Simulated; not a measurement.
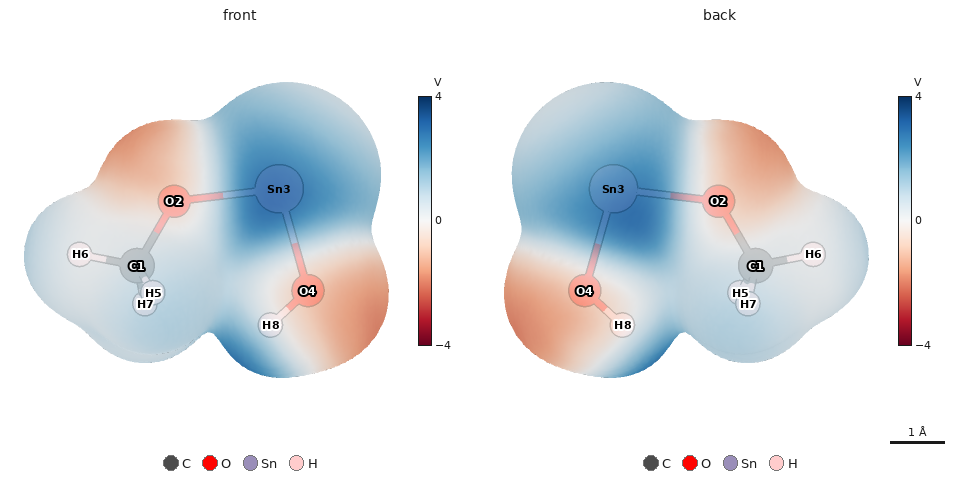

*CH4O2Sn (SMILES C[O][Sn][OH]). The electrostatic potential painted on the density surface at 0.004 e/bohr³, seen from the front and from behind; the colour scale runs from red (negative) to blue (positive).*

Geometry: PBE0-D4/def2-TZVP; core potentials replace the inner electrons of Sn.

All numbers below come from RKS PBE0-D4/def2-TZVPP.

```xyz
8

C    -0.2638    1.0049    0.0691
O     0.8555    0.5159    0.7522
Sn    1.5424   -1.3432    0.7446
O     0.1924   -2.1465   -0.4610
H    -1.1942    0.5095    0.3804
H    -0.3759    2.0731    0.2807
H    -0.1713    0.8942   -1.0204
H    -0.4928   -1.5649   -0.8015
```

> Which sites attract a positive test charge, and which a negative one?

A positive charge is drawn to the negative regions and a negative charge to the positive ones. The most negative region (about −1.9 V) lies over O4, the most positive (about +3.0 V) over Sn3. O4 is a likely acceptor of a hydrogen bond.

Cost: the PBE0-D4/def2-TZVPP single point behind this (8 atoms in its input) took 2.7 s of wall time on 2 threads of AMD EPYC 7R13. The command was `dft run in.yaml --threads 2 --pin off --events-out ev --progress --plain --max-ram 32768MiB --backend cpu`. The host was shared, and the program was a development build.
